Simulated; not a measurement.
# Molecular dynamics of CH$_{7}$BFP (part 1 of 3)

- system: CH$_{7}$BFP
- method: RKS PBE-D4/def2-SVP

It belongs to a series of runs on one base structure; here: dynamics from the highest image of the converged band. Figures and captions count atoms from 1; the log counts them from 0 in places.

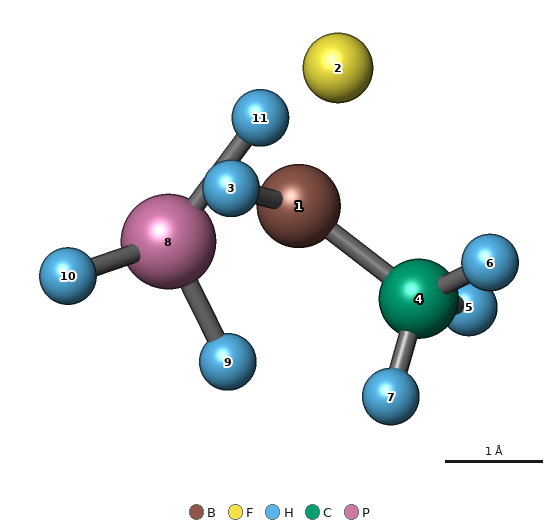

**Figure 1.** The input geometry (ball-and-stick view, seen at a tilt; atoms are numbered from 1 in the order of the input). Bond lengths as drawn: B–C 1.58 Å, B–H 1.22 Å, C–H 1.11 Å and H–P 1.42 to 1.64 Å.

**The input**
```yaml
crystal:
  periodic: [false, false, false]
  atoms:
    - { symbol: B, position_ang: [-0.03515, -0.278746, 0.149803] }
    - { symbol: F, position_ang: [-0.301986, 0.160715, 1.668796] }
    - { symbol: H, position_ang: [1.056138, 0.152494, -0.171759] }
    - { symbol: C, position_ang: [-1.327632, -0.056876, -0.727382] }
    - { symbol: H, position_ang: [-2.239602, -0.540149, -0.319865] }
    - { symbol: H, position_ang: [-1.536987, 1.032973, -0.80745] }
    - { symbol: H, position_ang: [-1.174351, -0.428031, -1.762088] }
    - { symbol: P, position_ang: [0.26903, -2.37419, 0.743416] }
    - { symbol: H, position_ang: [-0.688259, -2.825444, -0.207044] }
    - { symbol: H, position_ang: [1.484832, -2.424494, 0.008302] }
    - { symbol: H, position_ang: [-0.075132, -1.033651, 1.631969] }
basis:
  gaussian: { orbitals: def2-SVP }
hamiltonian:
  xc: pbe
  dispersion: d4
md:
  timestep: 0.5
  n_steps: 200
  ensemble: nve
  temperature: 300.0
  initial_velocities: maxwell_boltzmann
  seed: 4925
```

Command:
```bash
dft run input.yaml --threads 2 --pin off --max-ram 3072MiB --backend cpu --events-out ev --progress --plain --runs-dir out
```

**What the program printed**
```
Engine: dft, x86_64-unknown-linux-gnu
Functional definition: PBE
  parameter kappa = 0.804
  parameter beta = 0.06672455060314922
  exchange = pbe_x(kappa = kappa, mu = beta*pi^2/3)
  correlation = pbe_c(beta = beta)
1073 factors; their error is unknown
mean field evaluation 1: about -13808.1812 eV, gradient 5.5e1 eV
mean field evaluation 2: about -13791.5844 eV, gradient 8.9e1 eV
mean field evaluation 4: about -13815.8922 eV, gradient 9.0e0 eV
mean field evaluation 8: about -13816.1506 eV, gradient 2.6e-1 eV
mean field evaluation 16: about -13816.1178 eV, gradient 1.7e-4 eV
mean field -13816.11779951 eV, -507.7329642311 hartree, gradient 2.6e-5 eV, S^2 0.000000; 0 other end points of the search recorded, 0 dependent functions left out
the calculation of the forces begins
reference -13816.11783125 eV, -507.7329653973 hartree; 21, 21 occupied and 74, 74 virtual orbitals, 1073 factors
md step     0: t =     0.00 fs  T =   300.0 K  F+E_penalty+E_count = -13816.31556299 eV  E_kin = 0.349002 eV  conserved = -13815.96656099 eV  (28 SCF iters)
these checks for a lower state are left out or cut short: starts, cluster_reference, orbital_swaps, neighbouring_geometries, increment
1073 factors; their error is unknown
mean field -13816.11028261 eV, -507.7326879901 hartree, gradient 1.6e-5 eV, S^2 0.000000; 0 other end points of the search recorded, 0 dependent functions left out
the calculation of the forces begins
reference -13816.11031434 eV, -507.7326891561 hartree; 21, 21 occupied and 74, 74 virtual orbitals, 1073 factors
md step     1: t =     0.50 fs  T =   293.7 K  F+E_penalty+E_count = -13816.30812003 eV  E_kin = 0.341665 eV  conserved = -13815.96645459 eV  (31 SCF iters, 3 dispersion substeps)
[... from here on the SCF iterations and repeated set-up lines of each step are left out, up to the last step ...]
md step     2: t =     1.00 fs  T =   276.3 K  F+E_penalty+E_count = -13816.28760423 eV  E_kin = 0.321453 eV  conserved = -13815.96615157 eV  (30 SCF iters, 3 dispersion substeps)
md step     3: t =     1.50 fs  T =   251.9 K  F+E_penalty+E_count = -13816.25880001 eV  E_kin = 0.293064 eV  conserved = -13815.96573575 eV  (30 SCF iters, 3 dispersion substeps)
md step     4: t =     2.00 fs  T =   226.0 K  F+E_penalty+E_count = -13816.22824858 eV  E_kin = 0.262922 eV  conserved = -13815.96532691 eV  (31 SCF iters, 3 dispersion substeps)
md step     5: t =     2.50 fs  T =   204.0 K  F+E_penalty+E_count = -13816.20237011 eV  E_kin = 0.237326 eV  conserved = -13815.96504405 eV  (31 SCF iters, 3 dispersion substeps)
md step     6: t =     3.00 fs  T =   189.7 K  F+E_penalty+E_count = -13816.18561498 eV  E_kin = 0.220654 eV  conserved = -13815.96496111 eV  (29 SCF iters, 3 dispersion substeps)
md step     7: t =     3.50 fs  T =   184.2 K  F+E_penalty+E_count = -13816.17932050 eV  E_kin = 0.214242 eV  conserved = -13815.96507826 eV  (29 SCF iters, 3 dispersion substeps)
md step     8: t =     4.00 fs  T =   186.0 K  F+E_penalty+E_count = -13816.18169037 eV  E_kin = 0.216360 eV  conserved = -13815.96533031 eV  (31 SCF iters, 3 dispersion substeps)
md step     9: t =     4.50 fs  T =   191.8 K  F+E_penalty+E_count = -13816.18878505 eV  E_kin = 0.223163 eV  conserved = -13815.96562193 eV  (30 SCF iters, 3 dispersion substeps)
md step    10: t =     5.00 fs  T =   197.8 K  F+E_penalty+E_count = -13816.19599974 eV  E_kin = 0.230134 eV  conserved = -13815.96586552 eV  (30 SCF iters, 3 dispersion substeps)
md step    11: t =     5.50 fs  T =   200.7 K  F+E_penalty+E_count = -13816.19945967 eV  E_kin = 0.233459 eV  conserved = -13815.96600087 eV  (30 SCF iters, 3 dispersion substeps)
md step    12: t =     6.00 fs  T =   198.6 K  F+E_penalty+E_count = -13816.19700633 eV  E_kin = 0.231009 eV  conserved = -13815.96599774 eV  (29 SCF iters, 3 dispersion substeps)
md step    13: t =     6.50 fs  T =   191.6 K  F+E_penalty+E_count = -13816.18870036 eV  E_kin = 0.222846 eV  conserved = -13815.96585424 eV  (30 SCF iters, 3 dispersion substeps)
md step    14: t =     7.00 fs  T =   181.6 K  F+E_penalty+E_count = -13816.17684609 eV  E_kin = 0.211246 eV  conserved = -13815.96560011 eV  (30 SCF iters, 3 dispersion substeps)
md step    15: t =     7.50 fs  T =   172.1 K  F+E_penalty+E_count = -13816.16549173 eV  E_kin = 0.200190 eV  conserved = -13815.96530171 eV  (30 SCF iters, 3 dispersion substeps)
md step    16: t =     8.00 fs  T =   167.0 K  F+E_penalty+E_count = -13816.15935606 eV  E_kin = 0.194301 eV  conserved = -13815.96505525 eV  (30 SCF iters, 3 dispersion substeps)
md step    17: t =     8.50 fs  T =   169.7 K  F+E_penalty+E_count = -13816.16232177 eV  E_kin = 0.197365 eV  conserved = -13815.96495666 eV  (29 SCF iters, 3 dispersion substeps)
md step    18: t =     9.00 fs  T =   181.3 K  F+E_penalty+E_count = -13816.17596552 eV  E_kin = 0.210907 eV  conserved = -13815.96505815 eV  (28 SCF iters, 3 dispersion substeps)
md step    19: t =     9.50 fs  T =   200.7 K  F+E_penalty+E_count = -13816.19877369 eV  E_kin = 0.233436 eV  conserved = -13815.96533787 eV  (30 SCF iters, 3 dispersion substeps)
md step    20: t =    10.00 fs  T =   224.2 K  F+E_penalty+E_count = -13816.22647730 eV  E_kin = 0.260769 eV  conserved = -13815.96570822 eV  (30 SCF iters, 3 dispersion substeps)
md step    21: t =    10.50 fs  T =   247.0 K  F+E_penalty+E_count = -13816.25339786 eV  E_kin = 0.287343 eV  conserved = -13815.96605449 eV  (30 SCF iters, 3 dispersion substeps)
md step    22: t =    11.00 fs  T =   264.7 K  F+E_penalty+E_count = -13816.27423693 eV  E_kin = 0.307962 eV  conserved = -13815.96627450 eV  (30 SCF iters, 3 dispersion substeps)
md step    23: t =    11.50 fs  T =   274.5 K  F+E_penalty+E_count = -13816.28566483 eV  E_kin = 0.319356 eV  conserved = -13815.96630885 eV  (30 SCF iters, 3 dispersion substeps)
md step    24: t =    12.00 fs  T =   276.0 K  F+E_penalty+E_count = -13816.28724800 eV  E_kin = 0.321095 eV  conserved = -13815.96615341 eV  (30 SCF iters, 3 dispersion substeps)
md step    25: t =    12.50 fs  T =   271.3 K  F+E_penalty+E_count = -13816.28150649 eV  E_kin = 0.315647 eV  conserved = -13815.96585998 eV  (29 SCF iters, 3 dispersion substeps)
md step    26: t =    13.00 fs  T =   264.4 K  F+E_penalty+E_count = -13816.27308667 eV  E_kin = 0.307561 eV  conserved = -13815.96552523 eV  (30 SCF iters, 3 dispersion substeps)
md step    27: t =    13.50 fs  T =   259.6 K  F+E_penalty+E_count = -13816.26725020 eV  E_kin = 0.301990 eV  conserved = -13815.96526052 eV  (30 SCF iters, 3 dispersion substeps)
md step    28: t =    14.00 fs  T =   260.5 K  F+E_penalty+E_count = -13816.26816171 eV  E_kin = 0.303014 eV  conserved = -13815.96514804 eV  (29 SCF iters, 3 dispersion substeps)
md step    29: t =    14.50 fs  T =   268.6 K  F+E_penalty+E_count = -13816.27762786 eV  E_kin = 0.312419 eV  conserved = -13815.96520847 eV  (30 SCF iters, 3 dispersion substeps)
md step    30: t =    15.00 fs  T =   283.1 K  F+E_penalty+E_count = -13816.29476909 eV  E_kin = 0.329369 eV  conserved = -13815.96539978 eV  (29 SCF iters, 3 dispersion substeps)
md step    31: t =    15.50 fs  T =   301.7 K  F+E_penalty+E_count = -13816.31664115 eV  E_kin = 0.350994 eV  conserved = -13815.96564742 eV  (30 SCF iters, 3 dispersion substeps)
md step    32: t =    16.00 fs  T =   321.1 K  F+E_penalty+E_count = -13816.33938228 eV  E_kin = 0.373504 eV  conserved = -13815.96587800 eV  (30 SCF iters, 3 dispersion substeps)
md step    33: t =    16.50 fs  T =   338.1 K  F+E_penalty+E_count = -13816.35937249 eV  E_kin = 0.393334 eV  conserved = -13815.96603846 eV  (29 SCF iters, 3 dispersion substeps)
md step    34: t =    17.00 fs  T =   350.7 K  F+E_penalty+E_count = -13816.37410164 eV  E_kin = 0.408005 eV  conserved = -13815.96609646 eV  (29 SCF iters, 3 dispersion substeps)
md step    35: t =    17.50 fs  T =   358.2 K  F+E_penalty+E_count = -13816.38270308 eV  E_kin = 0.416666 eV  conserved = -13815.96603724 eV  (29 SCF iters, 3 dispersion substeps)
md step    36: t =    18.00 fs  T =   361.3 K  F+E_penalty+E_count = -13816.38617726 eV  E_kin = 0.420308 eV  conserved = -13815.96586895 eV  (29 SCF iters, 3 dispersion substeps)
md step    37: t =    18.50 fs  T =   362.4 K  F+E_penalty+E_count = -13816.38722577 eV  E_kin = 0.421592 eV  conserved = -13815.96563371 eV  (29 SCF iters, 3 dispersion substeps)
md step    38: t =    19.00 fs  T =   364.6 K  F+E_penalty+E_count = -13816.38955272 eV  E_kin = 0.424145 eV  conserved = -13815.96540764 eV  (29 SCF iters, 3 dispersion substeps)
md step    39: t =    19.50 fs  T =   370.8 K  F+E_penalty+E_count = -13816.39666752 eV  E_kin = 0.431390 eV  conserved = -13815.96527743 eV  (29 SCF iters, 3 dispersion substeps)
md step    40: t =    20.00 fs  T =   382.8 K  F+E_penalty+E_count = -13816.41057867 eV  E_kin = 0.445284 eV  conserved = -13815.96529494 eV  (28 SCF iters, 3 dispersion substeps)
md step    41: t =    20.50 fs  T =   400.2 K  F+E_penalty+E_count = -13816.43102104 eV  E_kin = 0.465573 eV  conserved = -13815.96544774 eV  (28 SCF iters, 3 dispersion substeps)
md step    42: t =    21.00 fs  T =   421.2 K  F+E_penalty+E_count = -13816.45565781 eV  E_kin = 0.489993 eV  conserved = -13815.96566479 eV  (28 SCF iters, 3 dispersion substeps)
md step    43: t =    21.50 fs  T =   443.0 K  F+E_penalty+E_count = -13816.48117526 eV  E_kin = 0.515323 eV  conserved = -13815.96585254 eV  (28 SCF iters, 3 dispersion substeps)
md step    44: t =    22.00 fs  T =   463.1 K  F+E_penalty+E_count = -13816.50472735 eV  E_kin = 0.538791 eV  conserved = -13815.96593682 eV  (28 SCF iters, 3 dispersion substeps)
md step    45: t =    22.50 fs  T =   480.7 K  F+E_penalty+E_count = -13816.52509075 eV  E_kin = 0.559201 eV  conserved = -13815.96588996 eV  (29 SCF iters, 3 dispersion substeps)
md step    46: t =    23.00 fs  T =   496.3 K  F+E_penalty+E_count = -13816.54309836 eV  E_kin = 0.577359 eV  conserved = -13815.96573918 eV  (29 SCF iters, 3 dispersion substeps)
md step    47: t =    23.50 fs  T =   512.0 K  F+E_penalty+E_count = -13816.56121026 eV  E_kin = 0.595653 eV  conserved = -13815.96555735 eV  (28 SCF iters, 3 dispersion substeps)
md step    48: t =    24.00 fs  T =   530.3 K  F+E_penalty+E_count = -13816.58237479 eV  E_kin = 0.616940 eV  conserved = -13815.96543432 eV  (28 SCF iters, 3 dispersion substeps)
md step    49: t =    24.50 fs  T =   552.9 K  F+E_penalty+E_count = -13816.60864466 eV  E_kin = 0.643214 eV  conserved = -13815.96543112 eV  (28 SCF iters, 3 dispersion substeps)
md step    50: t =    25.00 fs  T =   580.0 K  F+E_penalty+E_count = -13816.64023377 eV  E_kin = 0.674690 eV  conserved = -13815.96554414 eV  (28 SCF iters, 3 dispersion substeps)
md step    51: t =    25.50 fs  T =   610.2 K  F+E_penalty+E_count = -13816.67554681 eV  E_kin = 0.709840 eV  conserved = -13815.96570726 eV  (28 SCF iters, 3 dispersion substeps)
md step    52: t =    26.00 fs  T =   641.5 K  F+E_penalty+E_count = -13816.71214557 eV  E_kin = 0.746310 eV  conserved = -13815.96583549 eV  (28 SCF iters, 3 dispersion substeps)
md step    53: t =    26.50 fs  T =   672.3 K  F+E_penalty+E_count = -13816.74801713 eV  E_kin = 0.782140 eV  conserved = -13815.96587757 eV  (28 SCF iters, 3 dispersion substeps)
md step    54: t =    27.00 fs  T =   701.9 K  F+E_penalty+E_count = -13816.78238300 eV  E_kin = 0.816548 eV  conserved = -13815.96583486 eV  (28 SCF iters, 3 dispersion substeps)
md step    55: t =    27.50 fs  T =   730.6 K  F+E_penalty+E_count = -13816.81573407 eV  E_kin = 0.849990 eV  conserved = -13815.96574372 eV  (28 SCF iters, 3 dispersion substeps)
md step    56: t =    28.00 fs  T =   759.6 K  F+E_penalty+E_count = -13816.84934075 eV  E_kin = 0.883701 eV  conserved = -13815.96563996 eV  (28 SCF iters, 3 dispersion substeps)
md step    57: t =    28.50 fs  T =   790.1 K  F+E_penalty+E_count = -13816.88473838 eV  E_kin = 0.919200 eV  conserved = -13815.96553849 eV  (28 SCF iters, 3 dispersion substeps)
md step    58: t =    29.00 fs  T =   823.5 K  F+E_penalty+E_count = -13816.92347946 eV  E_kin = 0.958036 eV  conserved = -13815.96544325 eV  (28 SCF iters, 3 dispersion substeps)
md step    59: t =    29.50 fs  T =   861.0 K  F+E_penalty+E_count = -13816.96703355 eV  E_kin = 1.001663 eV  conserved = -13815.96537029 eV  (29 SCF iters, 3 dispersion substeps)
md step    60: t =    30.00 fs  T =   903.6 K  F+E_penalty+E_count = -13817.01650632 eV  E_kin = 1.051145 eV  conserved = -13815.96536157 eV  (28 SCF iters, 3 dispersion substeps)
md step    61: t =    30.50 fs  T =   951.2 K  F+E_penalty+E_count = -13817.07200420 eV  E_kin = 1.106535 eV  conserved = -13815.96546876 eV  (28 SCF iters, 3 dispersion substeps)
md step    62: t =    31.00 fs  T =  1002.4 K  F+E_penalty+E_count = -13817.13188577 eV  E_kin = 1.166170 eV  conserved = -13815.96571617 eV  (28 SCF iters, 3 dispersion substeps)
md step    63: t =    31.50 fs  T =  1054.2 K  F+E_penalty+E_count = -13817.19243746 eV  E_kin = 1.226367 eV  conserved = -13815.96607009 eV  (28 SCF iters, 3 dispersion substeps)
md step    64: t =    32.00 fs  T =  1102.0 K  F+E_penalty+E_count = -13817.24840907 eV  E_kin = 1.281969 eV  conserved = -13815.96644019 eV  (28 SCF iters, 3 dispersion substeps)
md step    65: t =    32.50 fs  T =  1141.3 K  F+E_penalty+E_count = -13817.29438376 eV  E_kin = 1.327669 eV  conserved = -13815.96671443 eV  (28 SCF iters, 3 dispersion substeps)
md step    66: t =    33.00 fs  T =  1168.8 K  F+E_penalty+E_count = -13817.32647336 eV  E_kin = 1.359669 eV  conserved = -13815.96680465 eV  (28 SCF iters, 3 dispersion substeps)
md step    67: t =    33.50 fs  T =  1183.6 K  F+E_penalty+E_count = -13817.34364560 eV  E_kin = 1.376963 eV  conserved = -13815.96668237 eV  (27 SCF iters, 3 dispersion substeps)
md step    68: t =    34.00 fs  T =  1187.7 K  F+E_penalty+E_count = -13817.34813503 eV  E_kin = 1.381743 eV  conserved = -13815.96639241 eV  (28 SCF iters, 3 dispersion substeps)
md step    69: t =    34.50 fs  T =  1185.1 K  F+E_penalty+E_count = -13817.34473048 eV  E_kin = 1.378691 eV  conserved = -13815.96603900 eV  (28 SCF iters, 3 dispersion substeps)
md step    70: t =    35.00 fs  T =  1180.6 K  F+E_penalty+E_count = -13817.33914976 eV  E_kin = 1.373401 eV  conserved = -13815.96574836 eV  (28 SCF iters, 3 dispersion substeps)
md step    71: t =    35.50 fs  T =  1178.1 K  F+E_penalty+E_count = -13817.33610250 eV  E_kin = 1.370488 eV  conserved = -13815.96561497 eV  (28 SCF iters, 3 dispersion substeps)
md step    72: t =    36.00 fs  T =  1179.5 K  F+E_penalty+E_count = -13817.33784400 eV  E_kin = 1.372183 eV  conserved = -13815.96566126 eV  (28 SCF iters, 3 dispersion substeps)
md step    73: t =    36.50 fs  T =  1184.5 K  F+E_penalty+E_count = -13817.34380460 eV  E_kin = 1.377965 eV  conserved = -13815.96583979 eV  (28 SCF iters, 3 dispersion substeps)
md step    74: t =    37.00 fs  T =  1190.7 K  F+E_penalty+E_count = -13817.35129569 eV  E_kin = 1.385228 eV  conserved = -13815.96606748 eV  (28 SCF iters, 3 dispersion substeps)
md step    75: t =    37.50 fs  T =  1195.3 K  F+E_penalty+E_count = -13817.35678059 eV  E_kin = 1.390513 eV  conserved = -13815.96626768 eV  (28 SCF iters, 3 dispersion substeps)
md step    76: t =    38.00 fs  T =  1195.4 K  F+E_penalty+E_count = -13817.35708400 eV  E_kin = 1.390692 eV  conserved = -13815.96639190 eV  (29 SCF iters, 3 dispersion substeps)
md step    77: t =    38.50 fs  T =  1189.5 K  F+E_penalty+E_count = -13817.35019545 eV  E_kin = 1.383777 eV  conserved = -13815.96641798 eV  (29 SCF iters, 3 dispersion substeps)
md step    78: t =    39.00 fs  T =  1177.1 K  F+E_penalty+E_count = -13817.33566439 eV  E_kin = 1.369325 eV  conserved = -13815.96633902 eV  (28 SCF iters, 3 dispersion substeps)
md step    79: t =    39.50 fs  T =  1159.2 K  F+E_penalty+E_count = -13817.31473290 eV  E_kin = 1.348576 eV  conserved = -13815.96615731 eV  (28 SCF iters, 3 dispersion substeps)
md step    80: t =    40.00 fs  T =  1138.4 K  F+E_penalty+E_count = -13817.29028545 eV  E_kin = 1.324396 eV  conserved = -13815.96588928 eV  (29 SCF iters, 3 dispersion substeps)
md step    81: t =    40.50 fs  T =  1118.3 K  F+E_penalty+E_count = -13817.26654642 eV  E_kin = 1.300970 eV  conserved = -13815.96557649 eV  (28 SCF iters, 3 dispersion substeps)
md step    82: t =    41.00 fs  T =  1102.9 K  F+E_penalty+E_count = -13817.24838300 eV  E_kin = 1.283093 eV  conserved = -13815.96528963 eV  (29 SCF iters, 3 dispersion substeps)
md step    83: t =    41.50 fs  T =  1096.0 K  F+E_penalty+E_count = -13817.24018807 eV  E_kin = 1.275077 eV  conserved = -13815.96511134 eV  (29 SCF iters, 3 dispersion substeps)
md step    84: t =    42.00 fs  T =  1099.9 K  F+E_penalty+E_count = -13817.24461536 eV  E_kin = 1.279514 eV  conserved = -13815.96510097 eV  (28 SCF iters, 3 dispersion substeps)
md step    85: t =    42.50 fs  T =  1114.4 K  F+E_penalty+E_count = -13817.26170404 eV  E_kin = 1.296445 eV  conserved = -13815.96525892 eV  (28 SCF iters, 3 dispersion substeps)
md step    86: t =    43.00 fs  T =  1137.6 K  F+E_penalty+E_count = -13817.28890396 eV  E_kin = 1.323385 eV  conserved = -13815.96551941 eV  (28 SCF iters, 3 dispersion substeps)
md step    87: t =    43.50 fs  T =  1165.9 K  F+E_penalty+E_count = -13817.32210206 eV  E_kin = 1.356324 eV  conserved = -13815.96577846 eV  (28 SCF iters, 3 dispersion substeps)
md step    88: t =    44.00 fs  T =  1195.9 K  F+E_penalty+E_count = -13817.35722131 eV  E_kin = 1.391279 eV  conserved = -13815.96594242 eV  (28 SCF iters, 3 dispersion substeps)
md step    89: t =    44.50 fs  T =  1225.5 K  F+E_penalty+E_count = -13817.39166288 eV  E_kin = 1.425693 eV  conserved = -13815.96596948 eV  (28 SCF iters, 3 dispersion substeps)
md step    90: t =    45.00 fs  T =  1254.2 K  F+E_penalty+E_count = -13817.42495410 eV  E_kin = 1.459067 eV  conserved = -13815.96588664 eV  (28 SCF iters, 3 dispersion substeps)
md step    91: t =    45.50 fs  T =  1283.0 K  F+E_penalty+E_count = -13817.45833994 eV  E_kin = 1.492565 eV  conserved = -13815.96577532 eV  (28 SCF iters, 3 dispersion substeps)
md step    92: t =    46.00 fs  T =  1313.3 K  F+E_penalty+E_count = -13817.49354303 eV  E_kin = 1.527815 eV  conserved = -13815.96572846 eV  (28 SCF iters, 3 dispersion substeps)
md step    93: t =    46.50 fs  T =  1345.7 K  F+E_penalty+E_count = -13817.53134362 eV  E_kin = 1.565544 eV  conserved = -13815.96579917 eV  (28 SCF iters, 3 dispersion substeps)
md step    94: t =    47.00 fs  T =  1379.5 K  F+E_penalty+E_count = -13817.57075213 eV  E_kin = 1.604780 eV  conserved = -13815.96597256 eV  (29 SCF iters, 3 dispersion substeps)
md step    95: t =    47.50 fs  T =  1412.3 K  F+E_penalty+E_count = -13817.60919964 eV  E_kin = 1.643020 eV  conserved = -13815.96617992 eV  (28 SCF iters, 3 dispersion substeps)
md step    96: t =    48.00 fs  T =  1441.7 K  F+E_penalty+E_count = -13817.64354013 eV  E_kin = 1.677196 eV  conserved = -13815.96634455 eV  (28 SCF iters, 3 dispersion substeps)
md step    97: t =    48.50 fs  T =  1465.4 K  F+E_penalty+E_count = -13817.67121050 eV  E_kin = 1.704789 eV  conserved = -13815.96642137 eV  (28 SCF iters, 3 dispersion substeps)
md step    98: t =    49.00 fs  T =  1482.4 K  F+E_penalty+E_count = -13817.69095605 eV  E_kin = 1.724550 eV  conserved = -13815.96640613 eV  (27 SCF iters, 3 dispersion substeps)
md step    99: t =    49.50 fs  T =  1492.8 K  F+E_penalty+E_count = -13817.70294139 eV  E_kin = 1.736619 eV  conserved = -13815.96632238 eV  (28 SCF iters, 3 dispersion substeps)
md step   100: t =    50.00 fs  T =  1497.6 K  F+E_penalty+E_count = -13817.70843296 eV  E_kin = 1.742235 eV  conserved = -13815.96619834 eV  (28 SCF iters, 3 dispersion substeps)
```

Cost: the PBE-D4/def2-SVP dynamics run behind this (11 atoms in its input) took 1.9 min of wall time on 2 threads of AMD EPYC 9R45 (Zen 5), with a peak memory of 0.14 GiB. The host was shared, so the time is rough. The program was a development build.
